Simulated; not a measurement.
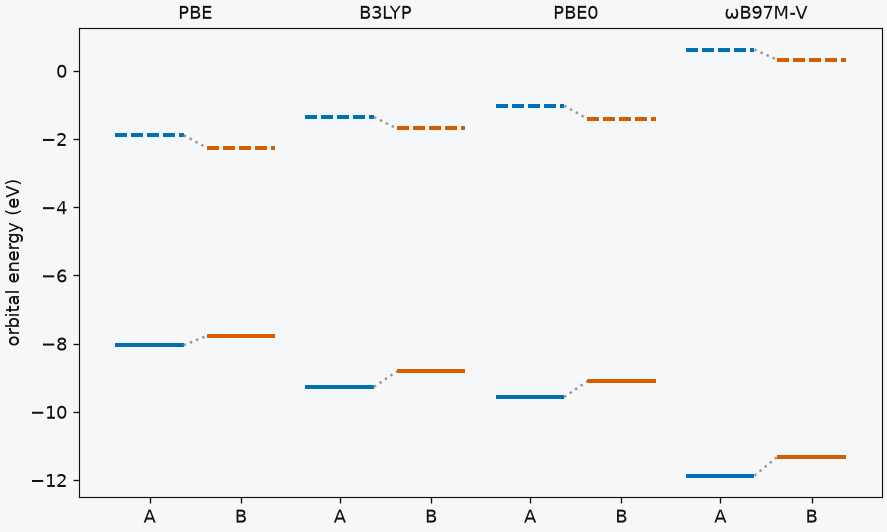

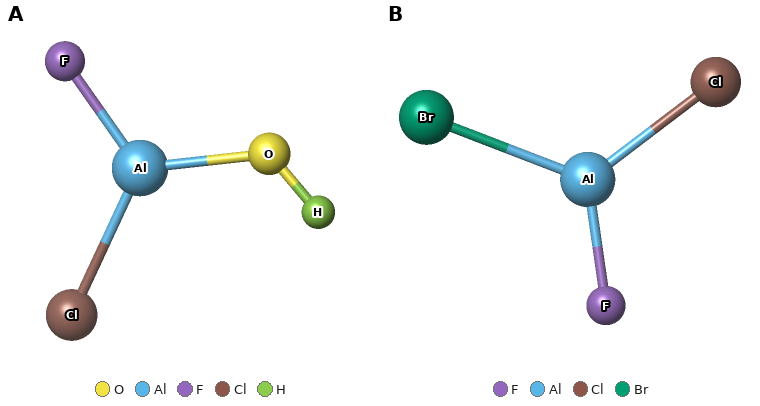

One change: A, AlHOClF (SMILES [OH][Al]([F])[Cl]), becomes B, AlBrClF (SMILES [F][Al]([Cl])[Br]). OH on Al is replaced by Br. HOMO (solid) and LUMO (dashed) computed in def2-TZVPP at PBE0-D4/def2-TZVP geometries, both minima by their frequencies, gas phase. Empty levels above zero depend strongly on the basis.

Question: What does the change do to HOMO and LUMO?

Answer: PBE: the HOMO rises by 0.27 eV, the LUMO falls by 0.36 eV, and the separation goes from 6.16 to 5.52 eV. B3LYP: the HOMO rises by 0.46 eV, the LUMO falls by 0.33 eV, and the separation goes from 7.91 to 7.12 eV. PBE0: the HOMO rises by 0.46 eV, the LUMO falls by 0.38 eV, and the separation goes from 8.55 to 7.71 eV. ωB97M-V: the HOMO rises by 0.55 eV, the LUMO falls by 0.30 eV, and the separation goes from 12.50 to 11.64 eV.

Question: Do the functionals agree on the effect?

Answer: They agree on the direction for both levels; the HOMO shift lies between 0.27 and 0.55 eV and the LUMO shift between −0.38 and −0.30 eV, while the separations themselves differ by up to 6.3 eV between functionals.
